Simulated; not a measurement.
## Electronic structure of C2H6F2Si (SMILES C[Si](C)(F)F) in real space

The calculation's input:

```
crystal:
  periodic: [false, false, false]
  atoms:
    - {symbol: C, position_ang: [-1.554087, 0.232157, 0.248275]}
    - {symbol: Si, position_ang: [0.094332, 0.272954, -0.578624]}
    - {symbol: C, position_ang: [1.475924, -0.525728, 0.346587]}
    - {symbol: F, position_ang: [-0.033453, -0.423448, -2.008845]}
    - {symbol: F, position_ang: [0.483984, 1.793242, -0.867981]}
    - {symbol: H, position_ang: [-1.518237, 0.743491, 1.213208]}
    - {symbol: H, position_ang: [-1.877951, -0.797131, 0.420096]}
    - {symbol: H, position_ang: [-2.305862, 0.726571, -0.371158]}
    - {symbol: H, position_ang: [1.626032, -0.042919, 1.315198]}
    - {symbol: H, position_ang: [2.408089, -0.452575, -0.218238]}
    - {symbol: H, position_ang: [1.266430, -1.583614, 0.522181]}
basis:
  gaussian: {orbitals: def2-TZVPP}
hamiltonian: {xc: pbe0, dispersion: d4}
output: {orbitals: {seedname: orbitals}}
```

Launched as:

```sh
dft run in.yaml --threads 4 --pin off --events-out ev --progress --plain --max-ram 10444MiB
```

Geometry: PBE0-D4/def2-TZVP.

Computed with an electronic-structure code, RKS PBE0-D4/def2-TZVPP.

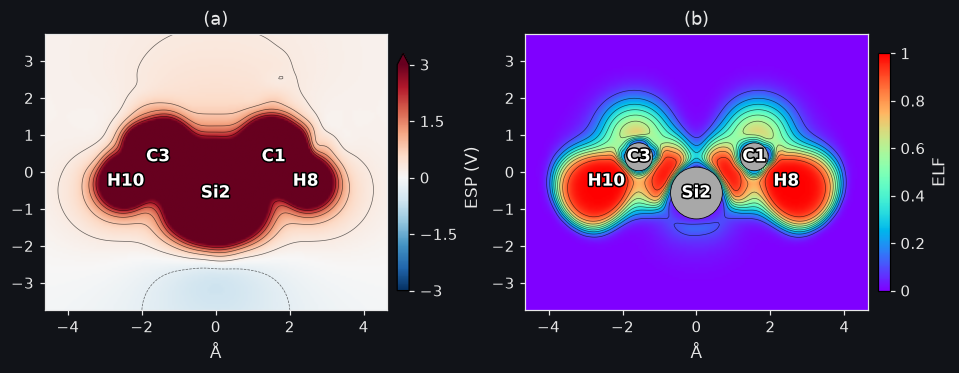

Figure 1. (a) molecular electrostatic potential; (b) ELF on the plane of atoms C1, Si2 and C3. Grey discs cover the atomic cores in the ELF map.

### What does the map show?

Atoms in the plane: C, Si and H. C–Si (1.84 Å): the ELF peaks at about 0.95 between the atoms (a covalent bond). C–H (1.09 Å): the ELF climbs to about 1 towards the hydrogen, as it does in any bond to H; an ordinary covalent bond to hydrogen. In this plane, outside the dense part of the molecule, the potential is most negative (−0.6 V) near F5, which lies off the plane.

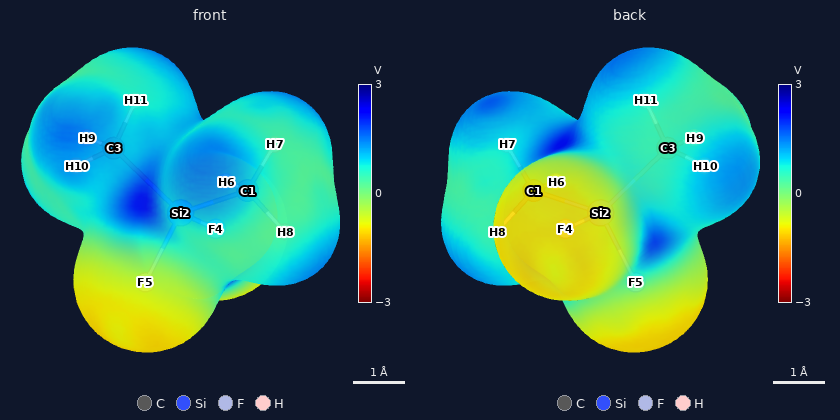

Figure 2. The molecular electrostatic potential painted on the density surface at 0.004 e/bohr³, seen from the front and from behind; the colour scale runs from red (negative) to blue (positive).

### Which sites attract a positive test charge, and which a negative one?

A positive charge is drawn to the negative regions and a negative charge to the positive ones. The most negative region (about −1.1 V) lies over F4 and F5, the most positive (about +2.2 V) over Si2.

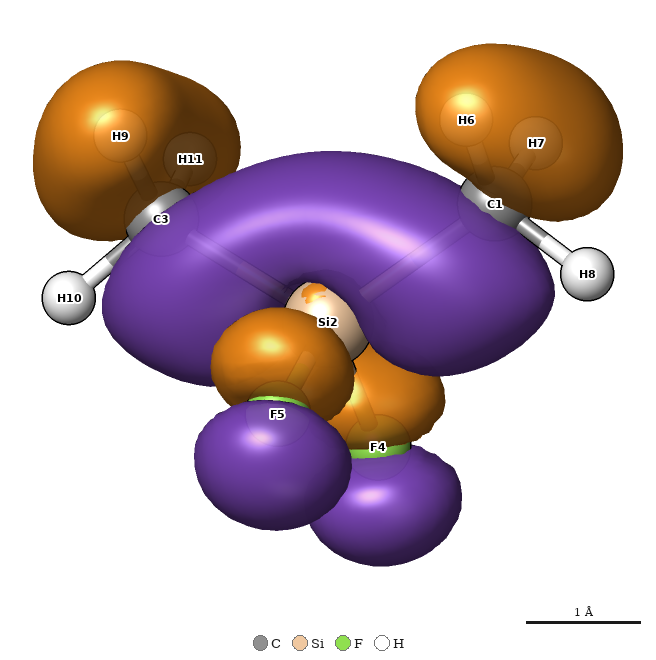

Figure 3. The HOMO−1 at ±0.1 Å⁻³ᐟ² (orange and purple are the two phases), seen at a tilt.

### Where does this orbital lie, and at what energy?

It lies mainly on Si2 (about 20 %), C1 (about 20 %), C3 (about 20 %), F4 (about 15 %) and F5 (about 15 %). Its energy is −10.70 eV.

Run time: a run of the PBE0-D4/def2-TZVPP single point behind this (11 atoms in its input) needed 2.6 s (wall time) on 4 threads of Arm Neoverse V2. The host was shared, and the program was a development build.
